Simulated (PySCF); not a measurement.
# AlP: the SCF solver's settings

Aim: find out which solver settings change the answer for AlP.

The runs use PySCF 2.14.0; method and basis as typed in the scripts.

2 further runs of the same task are left out: 2 that didn't finish.

**1. The system as given**

AlP: 2 atoms, charge 0, spin multiplicity 1.

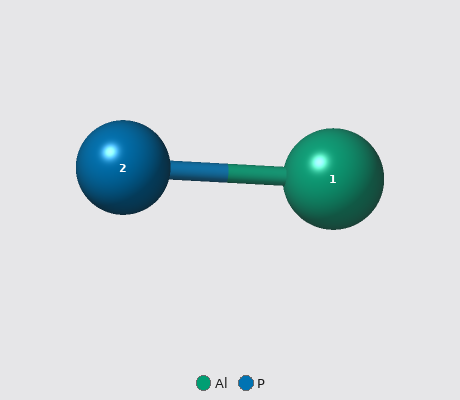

As it starts; aluminium teal, phosphorus blue; atoms are numbered from 1 in the order of the file.

**2. The run that the others are compared with**

input.py reads:

```python
from pyscf import gto, scf

mol = gto.M(
    atom='Al 0 0 0; P 0 0 2.26',
    basis='def2-svp',
    charge=0,
    spin=0,
    verbose=4,
)
mf = scf.RHF(mol)
mf.kernel()
mf.analyze()
print('orbital energies (hartree):', mf.mo_energy[..., max(0, mol.nelec[1]-3):mol.nelec[0]+3].round(4))
```

Launch:

```console
python input.py
```

Its log is not repeated here.

In short: E(SCF) = -582.333016 Eh, 10 cycles, μ = 4.05 D.

The bond length is a typed value, not an optimised one.

**3. Convergence threshold 1e-05 hartree**

Variant 1 changes convergence threshold: default → 1e-05 hartree.

Changes to input.py since step 2:

```diff
@@ -10,2 +10,3 @@
 mf = scf.RHF(mol)
+mf.conv_tol = 1e-05
 mf.kernel()
```

Launch:

```console
python input.py
```

The program printed:

```text
PySCF version 2.14.0

[INPUT] verbose = 4
[INPUT] num. atoms = 2
[INPUT] num. electrons = 28
[INPUT] charge = 0
[INPUT] spin (= nelec alpha-beta = 2S) = 0
[INPUT] symmetry False subgroup None
[INPUT] Mole.unit = angstrom
[INPUT] Symbol           X                Y                Z      unit          X                Y                Z       unit  Magmom
[INPUT]  1 Al     0.000000000000   0.000000000000   0.000000000000 AA    0.000000000000   0.000000000000   0.000000000000 Bohr   0.0
[INPUT]  2 P      0.000000000000   0.000000000000   2.260000000000 AA    0.000000000000   0.000000000000   4.270781041517 Bohr   0.0

nuclear repulsion = 45.6590956324779
number of shells = 16
number of NR pGTOs = 72
number of NR cGTOs = 36
basis = def2-svp
ecp = {}

******** <class 'pyscf.scf.hf.RHF'> ********
method = RHF
initial guess = minao
damping factor = 0
level_shift factor = 0
DIIS = <class 'pyscf.scf.diis.CDIIS'>
diis_start_cycle = 1
diis_space = 8
diis_damp = 0
SCF conv_tol = 1e-05
SCF conv_tol_grad = None
SCF max_cycles = 50
direct_scf = True
direct_scf_tol = 1e-13
Set gradient conv threshold to 0.00316228
Initial guess from minao.
init E= -582.22786006185
  HOMO = -0.197644660148037  LUMO = -0.143689897376938  gap/eV = 1.46818
cycle= 1 E= -582.249257163042  delta_E= -0.0214  |g|= 0.349  |ddm|= 1.61
  HOMO = -0.213443063071336  LUMO = -0.0775787114492523  gap/eV = 3.69706
cycle= 2 E= -582.227047501989  delta_E= 0.0222  |g|= 0.454  |ddm|= 1.26
  HOMO = -0.272765764155706  LUMO = -0.0754800005099627  gap/eV = 5.36842
cycle= 3 E= -582.331819986498  delta_E= -0.105  |g|= 0.0279  |ddm|= 0.636
  HOMO = -0.280896576013033  LUMO = -0.063112031994278  gap/eV = 5.92622
cycle= 4 E= -582.332707083286  delta_E= -0.000887  |g|= 0.0103  |ddm|= 0.0698
  HOMO = -0.282736199099032  LUMO = -0.0625179745614191  gap/eV = 5.99244
cycle= 5 E= -582.332899058948  delta_E= -0.000192  |g|= 0.00535  |ddm|= 0.0337
  HOMO = -0.282444851190581  LUMO = -0.061727042605876  gap/eV = 6.00604
cycle= 6 E= -582.332977607657  delta_E= -7.85e-05  |g|= 0.00314  |ddm|= 0.0245
  HOMO = -0.282990563784032  LUMO = -0.0613997069046528  gap/eV = 6.02979
cycle= 7 E= -582.333014496506  delta_E= -3.69e-05  |g|= 0.000795  |ddm|= 0.0266
  HOMO = -0.282998061063808  LUMO = -0.0611545778637563  gap/eV = 6.03667
cycle= 8 E= -582.33301636365  delta_E= -1.87e-06  |g|= 9.57e-05  |ddm|= 0.00734
  HOMO = -0.283023615450204  LUMO = -0.06115871444484  gap/eV = 6.03725
Extra cycle  E= -582.333016371942  delta_E= -8.29e-09  |g|= 4.44e-05  |ddm|= 0.000278
converged SCF energy = -582.333016371942
**** SCF Summaries ****
Total Energy =                        -582.333016371942449
Nuclear Repulsion Energy =              45.659095632477886
One-electron Energy =                 -899.075310826493023
Two-electron Energy =                  271.083198822072632
Two-electron Coulomb Energy =          311.716878064152581
DFT Exchange-Correlation Energy =      -40.633679242079950
HOMO-LUMO gap [eV] =                     6.037251465546047
**** MO energy ****
MO #1   energy= -79.9081432546714  occ= 2
MO #2   energy= -58.5250002084233  occ= 2
MO #3   energy= -7.47485516759919  occ= 2
MO #4   energy= -5.37361689729668  occ= 2
MO #5   energy= -5.36881641239245  occ= 2
MO #6   energy= -5.36881641239244  occ= 2
MO #7   energy= -4.95553462189984  occ= 2
MO #8   energy= -3.26696487871523  occ= 2
MO #9   energy= -3.26612413574823  occ= 2
MO #10  energy= -3.26612413574822  occ= 2
MO #11  energy= -0.713726683683034 occ= 2
MO #12  energy= -0.400811753209549 occ= 2
MO #13  energy= -0.283023615450204 occ= 2
MO #14  energy= -0.283023615450204 occ= 2
MO #15  energy= -0.06115871444484  occ= 0
MO #16  energy= 0.0433557045425893 occ= 0
MO #17  energy= 0.0433557045425959 occ= 0
MO #18  energy= 0.159161840152163  occ= 0
MO #19  energy= 0.193702364710378  occ= 0
MO #20  energy= 0.439830781484124  occ= 0
MO #21  energy= 0.443019962588279  occ= 0
MO #22  energy= 0.443019962588286  occ= 0
MO #23  energy= 0.510152887210383  occ= 0
MO #24  energy= 0.549324921514114  occ= 0
MO #25  energy= 0.549324921514115  occ= 0
MO #26  energy= 0.578857322597919  occ= 0
MO #27  energy= 0.578857322597928  occ= 0
MO #28  energy= 0.643191157894308  occ= 0
MO #29  energy= 0.816146232939362  occ= 0
MO #30  energy= 0.816146232939366  occ= 0
MO #31  energy= 0.842723334772418  occ= 0
MO #32  energy= 0.842723334772429  occ= 0
MO #33  energy= 0.943840747536338  occ= 0
MO #34  energy= 0.968598245525515  occ= 0
MO #35  energy= 0.968598245525516  occ= 0
MO #36  energy= 1.25741938691355   occ= 0
 ** Mulliken pop on meta-lowdin orthogonal AOs  **
 ** Mulliken pop  **
pop of  0 Al 1s           2.00000
pop of  0 Al 2s           1.99987
pop of  0 Al 3s           1.61423
pop of  0 Al 4s           0.00099
pop of  0 Al 2px          1.99999
pop of  0 Al 2py          1.99999
pop of  0 Al 2pz          1.99997
pop of  0 Al 3px          0.43441
pop of  0 Al 3py          0.43441
pop of  0 Al 3pz          0.21047
pop of  0 Al 4px          0.00013
pop of  0 Al 4py          0.00013
pop of  0 Al 4pz          0.00244
pop of  0 Al 3dxy         0.00000
pop of  0 Al 3dyz         0.00834
pop of  0 Al 3dz^2        0.00194
pop of  0 Al 3dxz         0.00834
pop of  0 Al 3dx2-y2      0.00000
pop of  1 P 1s            1.99999
pop of  1 P 2s            1.99923
pop of  1 P 3s            1.78723
pop of  1 P 4s            0.00131
pop of  1 P 2px           1.99999
pop of  1 P 2py           1.99999
pop of  1 P 2pz           1.99990
pop of  1 P 3px           1.55160
pop of  1 P 3py           1.55160
pop of  1 P 3pz           0.37970
pop of  1 P 4px           0.00200
pop of  1 P 4py           0.00200
pop of  1 P 4pz           0.00013
pop of  1 P 3dxy          0.00000
pop of  1 P 3dyz          0.00352
pop of  1 P 3dz^2         0.00261
pop of  1 P 3dxz          0.00352
pop of  1 P 3dx2-y2       0.00000
 ** Mulliken atomic charges  **
charge of    0Al =      0.28434
charge of    1P =     -0.28434
Dipole moment(X, Y, Z, Debye): -0.00000, -0.00000, -4.05114
orbital energies (hartree): [-0.4008 -0.283  -0.283  -0.0612  0.0434  0.0434]
```

Wall time 0.84 s (1 thread, shared host).

Outcome: E(SCF) = -582.333016 Eh (no change), 8 cycles, μ = 4.05 D.

**4. DIIS space 12**

Variant 2 changes DIIS space: default → 12.

Changes to input.py since step 2:

```diff
@@ -10,2 +10,3 @@
 mf = scf.RHF(mol)
+mf.diis_space = 12
 mf.kernel()
```

Launch:

```console
python input.py
```

The program printed:

```text
[... 27 set-up lines left out, the same as in an earlier log ...]
diis_space = 12
[... 1 set-up line left out, the same as in an earlier log ...]
SCF conv_tol = 1e-09
[... 4 set-up lines left out, the same as in an earlier log ...]
Set gradient conv threshold to 3.16228e-05
[... 1 set-up line left out, the same as in an earlier log ...]
init E= -582.22786006185
  HOMO = -0.197644660148037  LUMO = -0.143689897376938  gap/eV = 1.46818
cycle= 1 E= -582.249257163042  delta_E= -0.0214  |g|= 0.349  |ddm|= 1.61
  HOMO = -0.213443063071336  LUMO = -0.0775787114492523  gap/eV = 3.69706
cycle= 2 E= -582.227047501989  delta_E= 0.0222  |g|= 0.454  |ddm|= 1.26
  HOMO = -0.272765764155706  LUMO = -0.0754800005099627  gap/eV = 5.36842
cycle= 3 E= -582.331819986498  delta_E= -0.105  |g|= 0.0279  |ddm|= 0.636
  HOMO = -0.280896576013033  LUMO = -0.063112031994278  gap/eV = 5.92622
cycle= 4 E= -582.332707083286  delta_E= -0.000887  |g|= 0.0103  |ddm|= 0.0698
  HOMO = -0.282736199099032  LUMO = -0.0625179745614191  gap/eV = 5.99244
cycle= 5 E= -582.332899058948  delta_E= -0.000192  |g|= 0.00535  |ddm|= 0.0337
  HOMO = -0.282444851190581  LUMO = -0.061727042605876  gap/eV = 6.00604
cycle= 6 E= -582.332977607657  delta_E= -7.85e-05  |g|= 0.00314  |ddm|= 0.0245
  HOMO = -0.282990563784032  LUMO = -0.0613997069046528  gap/eV = 6.02979
cycle= 7 E= -582.333014496506  delta_E= -3.69e-05  |g|= 0.000795  |ddm|= 0.0266
  HOMO = -0.282998061063808  LUMO = -0.0611545778637563  gap/eV = 6.03667
cycle= 8 E= -582.33301636365  delta_E= -1.87e-06  |g|= 9.57e-05  |ddm|= 0.00734
  HOMO = -0.283009909768811  LUMO = -0.0611683343177181  gap/eV = 6.03662
cycle= 9 E= -582.333016375859  delta_E= -1.22e-08  |g|= 1.19e-05  |ddm|= 0.000615
  HOMO = -0.283013146066345  LUMO = -0.0611676378943464  gap/eV = 6.03672
cycle= 10 E= -582.333016376179  delta_E= -3.2e-10  |g|= 1.11e-06  |ddm|= 8.91e-05
  HOMO = -0.283013119388005  LUMO = -0.0611679886102521  gap/eV = 6.03671
Extra cycle  E= -582.33301637618  delta_E= -6.82e-13  |g|= 4.71e-07  |ddm|= 5.13e-06
converged SCF energy = -582.33301637618
**** SCF Summaries ****
Total Energy =                        -582.333016376179557
Nuclear Repulsion Energy =              45.659095632477886
One-electron Energy =                 -899.075099698481722
Two-electron Energy =                  271.082987689824279
Two-electron Coulomb Energy =          311.716631877764542
DFT Exchange-Correlation Energy =      -40.633644187940263
HOMO-LUMO gap [eV] =                     6.036713490250818
**** MO energy ****
MO #1   energy= -79.9081261499145  occ= 2
MO #2   energy= -58.5250161004314  occ= 2
MO #3   energy= -7.47484141356652  occ= 2
MO #4   energy= -5.37360159694794  occ= 2
MO #5   energy= -5.36880222009458  occ= 2
MO #6   energy= -5.36880222009457  occ= 2
MO #7   energy= -4.95554896350817  occ= 2
MO #8   energy= -3.26697974619264  occ= 2
MO #9   energy= -3.26614063823852  occ= 2
MO #10  energy= -3.2661406382385   occ= 2
MO #11  energy= -0.713724710479174 occ= 2
MO #12  energy= -0.400812023841367 occ= 2
MO #13  energy= -0.283013119388006 occ= 2
MO #14  energy= -0.283013119388005 occ= 2
MO #15  energy= -0.0611679886102521 occ= 0
MO #16  energy= 0.0433516721667015 occ= 0
MO #17  energy= 0.0433516721667047 occ= 0
MO #18  energy= 0.159158186882537  occ= 0
MO #19  energy= 0.193699872487369  occ= 0
MO #20  energy= 0.439827537489108  occ= 0
MO #21  energy= 0.443015635227504  occ= 0
MO #22  energy= 0.443015635227513  occ= 0
MO #23  energy= 0.510157799735709  occ= 0
MO #24  energy= 0.549318428288914  occ= 0
MO #25  energy= 0.549318428288919  occ= 0
MO #26  energy= 0.578848330117651  occ= 0
MO #27  energy= 0.578848330117654  occ= 0
MO #28  energy= 0.643185826400168  occ= 0
MO #29  energy= 0.816152723677948  occ= 0
MO #30  energy= 0.816152723677961  occ= 0
MO #31  energy= 0.84272911447376   occ= 0
MO #32  energy= 0.842729114473763  occ= 0
MO #33  energy= 0.943846776707585  occ= 0
MO #34  energy= 0.96860430980468   occ= 0
MO #35  energy= 0.968604309804683  occ= 0
MO #36  energy= 1.25742851645481   occ= 0
 ** Mulliken pop on meta-lowdin orthogonal AOs  **
 ** Mulliken pop  **
pop of  0 Al 1s           2.00000
pop of  0 Al 2s           1.99987
pop of  0 Al 3s           1.61413
pop of  0 Al 4s           0.00099
pop of  0 Al 2px          1.99999
pop of  0 Al 2py          1.99999
pop of  0 Al 2pz          1.99997
pop of  0 Al 3px          0.43452
pop of  0 Al 3py          0.43452
pop of  0 Al 3pz          0.21045
pop of  0 Al 4px          0.00014
pop of  0 Al 4py          0.00014
pop of  0 Al 4pz          0.00244
pop of  0 Al 3dxy         0.00000
pop of  0 Al 3dyz         0.00834
pop of  0 Al 3dz^2        0.00194
pop of  0 Al 3dxz         0.00834
pop of  0 Al 3dx2-y2      0.00000
pop of  1 P 1s            1.99999
pop of  1 P 2s            1.99923
pop of  1 P 3s            1.78723
pop of  1 P 4s            0.00132
pop of  1 P 2px           1.99999
pop of  1 P 2py           1.99999
pop of  1 P 2pz           1.99990
pop of  1 P 3px           1.55149
pop of  1 P 3py           1.55149
pop of  1 P 3pz           0.37982
pop of  1 P 4px           0.00200
pop of  1 P 4py           0.00200
pop of  1 P 4pz           0.00013
pop of  1 P 3dxy          0.00000
pop of  1 P 3dyz          0.00352
pop of  1 P 3dz^2         0.00261
pop of  1 P 3dxz          0.00352
pop of  1 P 3dx2-y2       0.00000
 ** Mulliken atomic charges  **
charge of    0Al =      0.28425
charge of    1P =     -0.28425
Dipole moment(X, Y, Z, Debye): -0.00000, -0.00000, -4.05090
orbital energies (hartree): [-0.4008 -0.283  -0.283  -0.0612  0.0434  0.0434]
```

Wall time 0.89 s (1 thread, shared host).

This run: E(SCF) = -582.333016 Eh (no change), 10 cycles, μ = 4.05 D.

(Continued in part 2 of 2.)
